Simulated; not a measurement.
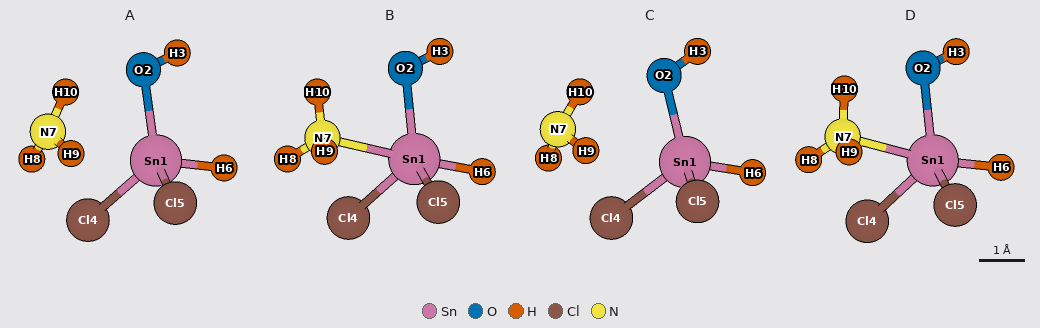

4 geometries from one relaxation of SnNH$_{5}$OCl$_{2}$, in shuffled order. Style: ball-and-stick. Shown at a tilt.

The run was meant to prepare an end point of a later path (reaction) calculation, from a guessed geometry; whether the relaxed structure still is that end point isn't judged here.

Level of theory: RKS revPBE-D4/def2-SVP. Settings: no spin polarisation; force threshold 0.03 eV/Å; at most 50 steps.

Put them in the order of the run, from the start to the converged end.

C, A, D, B. They are steps 0, 4, 6, 11, at +0.615 eV, +0.554 eV, +0.227 eV relative to the last. The largest move after the best rigid fit is that of N7, 0.65 Å. Largest moves by element: N 0.65 Å, Sn 0.28 Å, H 0.27 Å, O 0.16 Å, Cl 0.11 Å. Among the contacts that change: Sn1–N7 3.298 → 2.371 Å, Sn1–O2 1.981 → 2.032 Å, Sn1–Cl4 2.374 → 2.420 Å, Sn1–Cl5 2.376 → 2.419 Å. New bonds form, among them: Sn1–N7 (3.30 → 2.37 Å). Among the angles between lasting bonds that change: Cl4–Sn1–H6 106.9° → 99.5°, O2–Sn1–H6 110.2° → 102.9°, O2–Sn1–Cl4 111.0° → 117.0°. Over 10 accepted moves (11 points after the start) the energy falls by 0.615 eV. The largest force component goes from 0.63 to 0.025 eV/Å. The line search rejected the trial step at point 8 of the run, counted from 0.

Limits of the set-up: the start holds two separate molecules, 2.2 Å apart at their closest, whose relative position is a soft coordinate.

Timing: the revPBE-D4/def2-SVP relaxation behind this (10 atoms in its input) needed 29 s of wall time on 4 threads of Intel Xeon Platinum 8259CL (Skylake/Cascade Lake), with a peak memory of 0.2 GiB. The command was `dft run input.yaml --threads 4 --pin off --max-ram 5120MiB --backend cpu --events-out ev --progress --plain --runs-dir out`. The host was shared, and the program was a development build.
